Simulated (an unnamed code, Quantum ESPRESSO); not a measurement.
# Hf2CS2 MXene, 1 layer: biaxial strain by an ASE script, part 2 of 2

Aim: band edges, gap and stiffness of Hf2CS2 MXene, 1 layer under biaxial strain.

Quantum ESPRESSO 7.5; plane-wave DFT, PBE, GBRV ultrasoft pseudopotentials; geometry by the unnamed code with PAW datasets.

So far: The structure; Relaxation with the unnamed code.

## (3) The script

Under ESM bc1 levels count from the vacuum, or from the mean of the two vacuum levels where the sheet has a dipole, so band edges at unlike strains can be compared.

Level of this step: plane-wave DFT, PBE, GBRV ultrasoft pseudopotentials (Quantum ESPRESSO 7.5).

Input file run.py:

```python
import json
import numpy as np
from ase import Atoms
from ase.calculators.espresso import Espresso, EspressoProfile

profile = EspressoProfile(command='mpirun -n 2 pw.x -nk 2', pseudo_dir='../pseudo')
pseudopotentials = {'C': 'c_pbe_v1.2.uspp.F.UPF', 'Hf': 'hf_pbe_v1.uspp.F.UPF', 'S': 's_pbe_v1.4.uspp.F.UPF'}
system = {'ecutwfc': 40, 'ecutrho': 200, 'occupations': 'smearing', 'smearing': 'fd', 'degauss': 0.002}


def calculator(name, kpts, **extra):
    data = dict(control=dict(tprnfor=True, verbosity='high', disk_io='none'),
                system=system | extra,
                electrons=dict(conv_thr=1e-09, mixing_beta=0.4, mixing_mode='plain',
                               electron_maxstep=100))
    return Espresso(profile=profile, directory=name, pseudopotentials=pseudopotentials, kpts=kpts, input_data=data)


def centre(atoms):
    z = atoms.positions[:, 2]
    atoms.positions[:, 2] -= (z.max() + z.min()) / 2  # ESM wants the slab about z = 0
    return atoms

sheet = Atoms(
    ['S', 'Hf', 'C', 'Hf', 'S'],
    scaled_positions=[
        [0.3333333333, 0.6666666667, 0.3643491436],
        [0.6666666667, 0.3333333333, 0.4376237527],
        [0.0000000000, 0.0000000000, 0.5000000005],
        [0.3333333333, 0.6666666667, 0.5623762469],
        [0.6666666667, 0.3333333333, 0.6356508563]],
    cell=[
        [3.437250410184, 0.000000000000, 0.000000000000],
        [-1.718625205092, 2.976746174388, 0.000000000000],
        [0.000000000000, 0.000000000000, 21.220298530500]],
    pbc=True)

rows = []
for strain in [-0.03, -0.015, 0.0, 0.015, 0.03]:
    atoms = sheet.copy()
    atoms.set_cell(sheet.cell.array * [[1 + strain], [1 + strain], [1]], scale_atoms=True)
    atoms = centre(atoms)
    atoms.calc = calculator(f's{strain:+.3f}', (12, 12, 1), assume_isolated='esm', esm_bc='bc1', nbnd=24)
    energy = atoms.get_potential_energy()
    levels = np.array([atoms.calc.get_eigenvalues(kpt=i) for i in range(len(atoms.calc.get_ibz_k_points()))])
    top, bottom = levels[:, 19].max(), levels[:, 20].min()
    direct = (levels[:, 20] - levels[:, 19]).min()
    rows.append([strain, energy, top, bottom, direct])
    print(f'strain {strain:+.3f}: E = {energy:.5f} eV, valence top {top:.3f}, conduction bottom {bottom:.3f}, '
          f'gap {bottom - top:.3f}, least direct gap {direct:.3f} eV')

x, energy, top, bottom, direct = np.array(rows).T
area = np.linalg.norm(np.cross(*sheet.cell[:2]))
stiffness = np.polyfit(x, energy, 2)[0] / area * 16.0218  # C11 + C12, heights clamped
print(f'valence and conduction edges move by {np.polyfit(x, top, 1)[0]:.2f} and {np.polyfit(x, bottom, 1)[0]:.2f} eV per unit biaxial strain')
print(f'C11 + C12 with clamped heights: {stiffness:.1f} N/m')
json.dump(dict(rows=rows, stiffness=stiffness), open('result.json', 'w'))
```

The run is started by

```bash
> OMP_NUM_THREADS=1 python run.py
```

The program printed:

```text
strain -0.030: E = -5143.68831 eV, valence top -5.500, conduction bottom -6.388, gap -0.888, least direct gap 0.227 eV
strain -0.015: E = -5143.82850 eV, valence top -5.632, conduction bottom -6.365, gap -0.733, least direct gap 0.368 eV
strain +0.000: E = -5143.87581 eV, valence top -5.759, conduction bottom -6.347, gap -0.588, least direct gap 0.500 eV
strain +0.015: E = -5143.83659 eV, valence top -5.869, conduction bottom -6.328, gap -0.459, least direct gap 0.618 eV
strain +0.030: E = -5143.72297 eV, valence top -5.961, conduction bottom -6.312, gap -0.351, least direct gap 0.719 eV
valence and conduction edges move by -7.73 and 1.26 eV per unit biaxial strain
C11 + C12 with clamped heights: 295.4 N/m
```

The input that ASE wrote for the first run, and its log:

```
&CONTROL
   verbosity        = 'high'
   tprnfor          = .true.
   disk_io          = 'none'
   pseudo_dir       = '../pseudo'
/
&SYSTEM
   nbnd             = 24
   ecutwfc          = 40
   ecutrho          = 200
   occupations      = 'smearing'
   degauss          = 0.002
   smearing         = 'fd'
   assume_isolated  = 'esm'
   esm_bc           = 'bc1'
   ntyp             = 3
   nat              = 5
   ibrav            = 0
/
&ELECTRONS
   electron_maxstep = 100
   conv_thr         = 1e-09
   mixing_mode      = 'plain'
   mixing_beta      = 0.4
/
&IONS
/
&CELL
/
&FCP
/
&RISM
/
ATOMIC_SPECIES
S 32.06 s_pbe_v1.4.uspp.F.UPF
Hf 178.49 hf_pbe_v1.uspp.F.UPF
C 12.011 c_pbe_v1.2.uspp.F.UPF

K_POINTS automatic
12 12 1  0 0 0

CELL_PARAMETERS angstrom
3.33413289787848 0.00000000000000 0.00000000000000
-1.66706644893924 2.88744378915636 0.00000000000000
0.00000000000000 0.00000000000000 21.22029853050000

ATOMIC_POSITIONS angstrom
S -0.0000000002 1.9249625262 -2.8785516677  
Hf 1.6670664491 0.9624812630 -1.3236425879  
C 0.0000000000 0.0000000000 0.0000000117  
Hf -0.0000000002 1.9249625262 1.3236425815  
S 1.6670664491 0.9624812630 2.8785516677
```

```text
Program PWSCF v.7.5 starts
[citation notice left out]

     Parallel version (MPI & OpenMP), running on       2 processor cores
     Number of MPI processes:                 2
     Threads/MPI process:                     1

     MPI processes distributed on     1 nodes
[... 1 line left out ...]

Warning: card &CELL ignored
Warning: card &FCP ignored
Warning: card &RISM ignored

     Current dimensions of program PWSCF are:
     Max number of different atomic species (ntypx) = 10
     Max number of k-points (npk) =  40000
     Max angular momentum in pseudopotentials (lmaxx) =  4
     Message from routine setup:
     using ibrav=0 with symmetry is DISCOURAGED, use correct ibrav instead

     K-points division:     npool     =       2
     Subspace diagonalization in iterative solution of the eigenvalue problem:
     a serial algorithm will be used

     G-vector sticks info
     --------------------
     sticks:   dense  smooth     PW     G-vecs:    dense   smooth      PW
     Sum         547     433    127                65851    47153    7823

     Using Slab Decomposition

     bravais-lattice index     =            0
     lattice parameter (alat)  =       6.3006  a.u.
     unit-cell volume          =    1378.6199 (a.u.)^3
     number of atoms/cell      =            5
     number of atomic types    =            3
     number of electrons       =        40.00
     number of Kohn-Sham states=           24
     kinetic-energy cutoff     =      40.0000  Ry
     charge density cutoff     =     200.0000  Ry
     scf convergence threshold =      1.0E-09
     mixing beta               =       0.4000
     number of iterations used =            8  plain     mixing
     Exchange-correlation= SLA  PW   PBE  PBE
                           (   1   4   3   4   0   0   0)

     Effective Screening Medium Method
     =================================
     Boundary Conditions: Vacuum-Slab-Vacuum
     total charge in unit cell        =   0.0000
     grid points for fit at edges     =        4

[... 10 lines left out ...]
     PseudoPot. # 1 for S  read from file:
     ../pseudo/s_pbe_v1.4.uspp.F.UPF
     Pseudo is Ultrasoft + core correction, Zval =  6.0
     Generated by new atomic code, or converted to UPF format
     Using radial grid of  907 points,  6 beta functions with:
                l(1) =   0
                l(2) =   0
                l(3) =   1
                l(4) =   1
                l(5) =   2
                l(6) =   2
     Q(r) pseudized with  8 coefficients,  rinner =    1.300   1.300   1.300
                                                       1.300   1.300

     PseudoPot. # 2 for Hf read from file:
     ../pseudo/hf_pbe_v1.uspp.F.UPF
     Pseudo is Ultrasoft + core correction, Zval = 12.0
     Generated by new atomic code, or converted to UPF format
     Using radial grid of  921 points,  8 beta functions with:
                l(1) =   0
                l(2) =   0
[... 761 lines left out ...]

     negative rho (up, down):  2.232E-01 0.000E+00

     Forces acting on atoms (cartesian axes, Ry/au):

     atom    1 type  1   force =     0.00000000    0.00000000   -0.02601885
     atom    2 type  2   force =    -0.00000000   -0.00000000    0.01208422
     atom    3 type  3   force =     0.00000000    0.00000000    0.00000000
     atom    4 type  2   force =     0.00000000    0.00000000   -0.01208422
     atom    5 type  1   force =     0.00000000    0.00000000    0.02601885
     The non-local contrib.  to forces
     atom    1 type  1   force =    -0.00000000   -0.00000000    0.09594546
     atom    2 type  2   force =    -0.00000000   -0.00000000    0.01382638
     atom    3 type  3   force =     0.00000000   -0.00000000    0.00000000
     atom    4 type  2   force =    -0.00000000    0.00000000   -0.01382638
     atom    5 type  1   force =     0.00000000    0.00000000   -0.09594546
     The ionic contribution  to forces
     atom    1 type  1   force =     0.00000000   -0.00000000  -72.20101213
     atom    2 type  2   force =    -0.00000000    0.00000000  -69.61244167
     atom    3 type  3   force =    -0.00000000    0.00000000    0.00000014
     atom    4 type  2   force =     0.00000000   -0.00000000   69.61244150
     atom    5 type  1   force =    -0.00000000    0.00000000   72.20101215
     The local contribution  to forces
     atom    1 type  1   force =     0.00000000   -0.00000000   72.08311538
     atom    2 type  2   force =    -0.00000001    0.00000000   69.61302690
     atom    3 type  3   force =    -0.00000000   -0.00000000   -0.00000104
     atom    4 type  2   force =     0.00000001   -0.00000001  -69.61303058
     atom    5 type  1   force =    -0.00000000    0.00000000  -72.08311757
     The core correction contribution to forces
     atom    1 type  1   force =    -0.00000000    0.00000000   -0.00403149
     atom    2 type  2   force =     0.00000000   -0.00000000   -0.00228978
     atom    3 type  3   force =     0.00000000   -0.00000000    0.00000000
     atom    4 type  2   force =    -0.00000000    0.00000000    0.00228973
     atom    5 type  1   force =     0.00000000   -0.00000000    0.00403149
     The Hubbard contrib.    to forces
     atom    1 type  1   force =     0.00000000    0.00000000    0.00000000
     atom    2 type  2   force =     0.00000000    0.00000000    0.00000000
     atom    3 type  3   force =     0.00000000    0.00000000    0.00000000
     atom    4 type  2   force =     0.00000000    0.00000000    0.00000000
     atom    5 type  1   force =     0.00000000    0.00000000    0.00000000
     The SCF correction term to forces
     atom    1 type  1   force =     0.00000000   -0.00000000   -0.00003715
     atom    2 type  2   force =     0.00000000   -0.00000000   -0.00003956
     atom    3 type  3   force =    -0.00000000    0.00000000    0.00000000
     atom    4 type  2   force =     0.00000000   -0.00000000    0.00003956
     atom    5 type  1   force =    -0.00000000   -0.00000000    0.00003715

     Total force =     0.040571     Total SCF correction =     0.000077
     Message from routine punch:
     Nothing written, as per user request (disk_io='none')

[... 1 line left out ...]

[... 1 line left out ...]

[... 1 line left out ...]

[... 3 lines left out ...]

[... 1 line left out ...]

[... 2 lines left out ...]

[... 1 line left out ...]

[... 1 line left out ...]

=------------------------------------------------------------------------------=
   JOB DONE.
=------------------------------------------------------------------------------=
```

Read from the output:

```
biaxial stiffness : 295.4 N/m
```

Table of band edge from the vacuum level by biaxial strain:

| biaxial strain (%) | valence top (eV) | conduction bottom (eV) |
| --- | --- | --- |
| -3.00 | -5.50 | -6.39 |
| -1.50 | -5.63 | -6.36 |
| 0.00 | -5.76 | -6.35 |
| 1.50 | -5.87 | -6.33 |
| 3.00 | -5.96 | -6.31 |

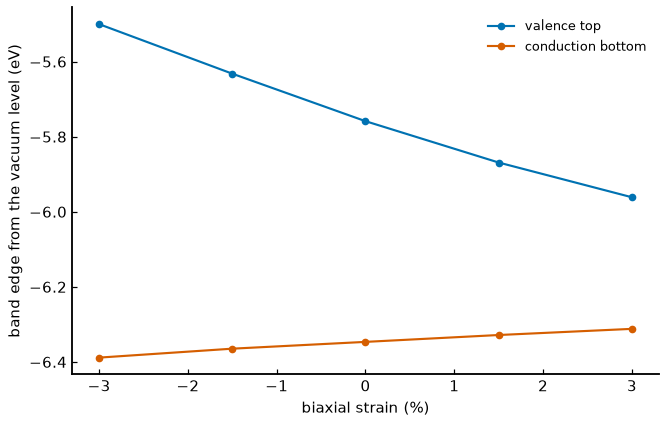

Band edge from the vacuum level, plotted against biaxial strain.

Table of gap by biaxial strain:

| biaxial strain (%) | on the mesh (eV) | least direct (eV) |
| --- | --- | --- |
| -3.00 | -0.888 | 0.227 |
| -1.50 | -0.733 | 0.368 |
| 0.00 | -0.588 | 0.500 |
| 1.50 | -0.460 | 0.618 |
| 3.00 | -0.351 | 0.719 |

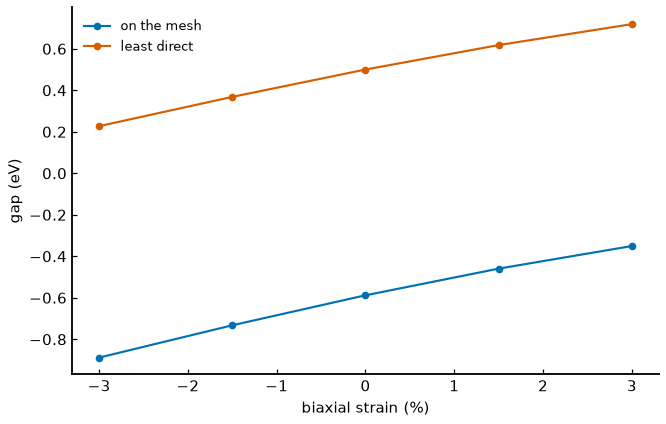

Gap against biaxial strain.

Table of energy over the lowest by biaxial strain:

| biaxial strain (%) | energy over the lowest (meV) |
| --- | --- |
| -3.00 | 187 |
| -1.50 | 47.3 |
| 0.00 | 0 |
| 1.50 | 39.2 |
| 3.00 | 153 |

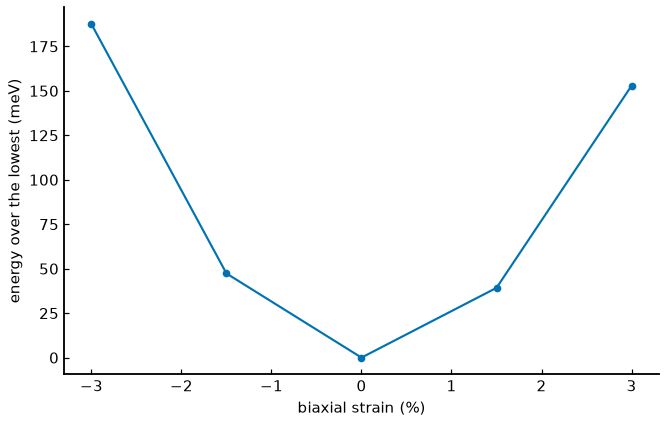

Energy over the lowest against biaxial strain.

## (4) The script: PBEsol, GBRV ultrasoft

Level of this step: plane-wave DFT, PBEsol, GBRV ultrasoft pseudopotentials (Quantum ESPRESSO 7.5).

run.py, as its differences from the input of step 3:

```diff
@@ -6,3 +6,3 @@
 profile = EspressoProfile(command='mpirun -n 2 pw.x -nk 2', pseudo_dir='../pseudo')
-pseudopotentials = {'C': 'c_pbe_v1.2.uspp.F.UPF', 'Hf': 'hf_pbe_v1.uspp.F.UPF', 'S': 's_pbe_v1.4.uspp.F.UPF'}
+pseudopotentials = {'C': 'c_pbesol_v1.2.uspp.F.UPF', 'Hf': 'hf_pbesol_v1.uspp.F.UPF', 'S': 's_pbesol_v1.4.uspp.F.UPF'}
 system = {'ecutwfc': 40, 'ecutrho': 200, 'occupations': 'smearing', 'smearing': 'fd', 'degauss': 0.002}
```

The run is started by

```bash
> OMP_NUM_THREADS=1 python run.py
```

The program printed:

```text
strain -0.030: E = -5129.74627 eV, valence top -5.500, conduction bottom -6.452, gap -0.952, least direct gap 0.174 eV
strain -0.015: E = -5129.80323 eV, valence top -5.632, conduction bottom -6.428, gap -0.796, least direct gap 0.315 eV
strain +0.000: E = -5129.77085 eV, valence top -5.757, conduction bottom -6.409, gap -0.652, least direct gap 0.447 eV
strain +0.015: E = -5129.65569 eV, valence top -5.870, conduction bottom -6.391, gap -0.521, least direct gap 0.567 eV
strain +0.030: E = -5129.46798 eV, valence top -5.966, conduction bottom -6.374, gap -0.407, least direct gap 0.672 eV
valence and conduction edges move by -7.80 and 1.30 eV per unit biaxial strain
C11 + C12 with clamped heights: 284.4 N/m
```

Numbers from this step:

| Property | Result |
| --- | --- |
| biaxial stiffness | 284.4 N/m |

Table of band edge from the vacuum level by biaxial strain:

| biaxial strain (%) | valence top (eV) | conduction bottom (eV) |
| --- | --- | --- |
| -3.00 | -5.50 | -6.45 |
| -1.50 | -5.63 | -6.43 |
| 0.00 | -5.76 | -6.41 |
| 1.50 | -5.87 | -6.39 |
| 3.00 | -5.97 | -6.37 |

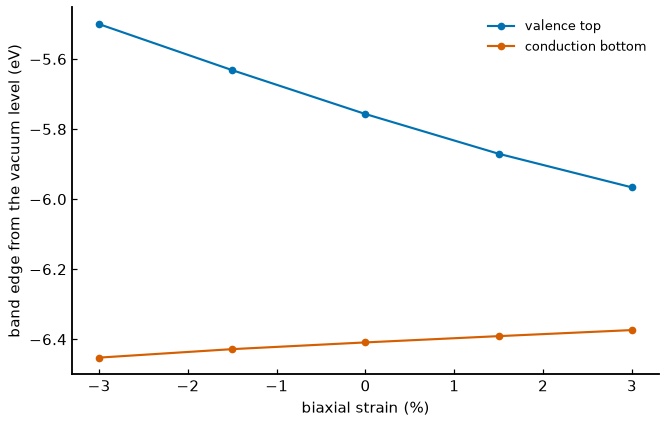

Band edge from the vacuum level against biaxial strain.

The gap by biaxial strain:

| biaxial strain (%) | on the mesh (eV) | least direct (eV) |
| --- | --- | --- |
| -3.00 | -0.952 | 0.174 |
| -1.50 | -0.796 | 0.315 |
| 0.00 | -0.652 | 0.447 |
| 1.50 | -0.520 | 0.567 |
| 3.00 | -0.407 | 0.672 |

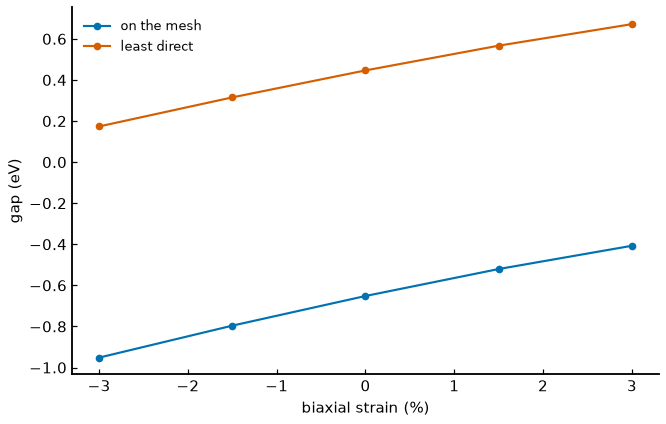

Gap against biaxial strain.

Table of energy over the lowest by biaxial strain:

| biaxial strain (%) | energy over the lowest (meV) |
| --- | --- |
| -3.00 | 57.0 |
| -1.50 | 0 |
| 0.00 | 32.4 |
| 1.50 | 148 |
| 3.00 | 335 |

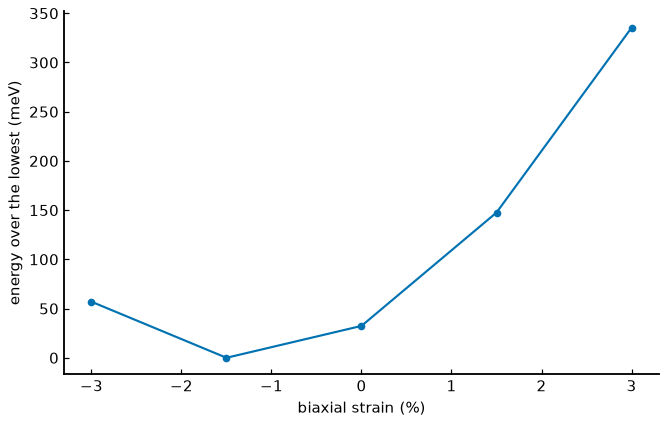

Energy over the lowest, plotted against biaxial strain.

## (5) A check by hand

Under equal strain ε in the plane, E = A (C11 + C12) ε². From the points at ±1.5 %: d²E/dε² = (47.31 + 39.22 − 2 × 0.00) meV / 0.015² = 385 eV, and 385/(2 × 10.232 Å²) × 16.02 = 301 N/m.

## (6) Outcome

```json
{"C11 + C12, heights clamped, PBE, GBRV ultrasoft": "295 N/m", "C11 + C12, heights clamped, PBEsol, GBRV ultrasoft": "284 N/m"}
```

The sheet's biaxial stiffness comes to 295 N/m (PBE, GBRV ultrasoft). The bands overlap at every strain: the sheet is a metal, and edges by band count are no gaps. Heights are clamped under strain, which makes a sheet with several atomic planes too stiff. Zero strain is the PBE cell; under PBEsol the energy is lowest near -1.3 %, so its stiffness is taken away from its own minimum. Semilocal gaps are too small. Spin-orbit coupling is left out; depending on the atoms that carry the levels of interest, it can split and shift them by tenths of an eV to an eV or more.

[Logs are printed without paths, hosts, clocks, repeated set-up lines and the standing remarks that a program may print on its own settings, such as how far it seeks lower states.]

[Hosts, paths, dates, database ids (printed as entryN), source tags and the programs' standing remarks are cut or masked in the printed files.]

[Maps of the electrostatic potential energy from the unnamed code leave out the sawtooth potential of an applied field or a dipole correction, so their vacuum need not be flat; planar profiles and work functions include it.]
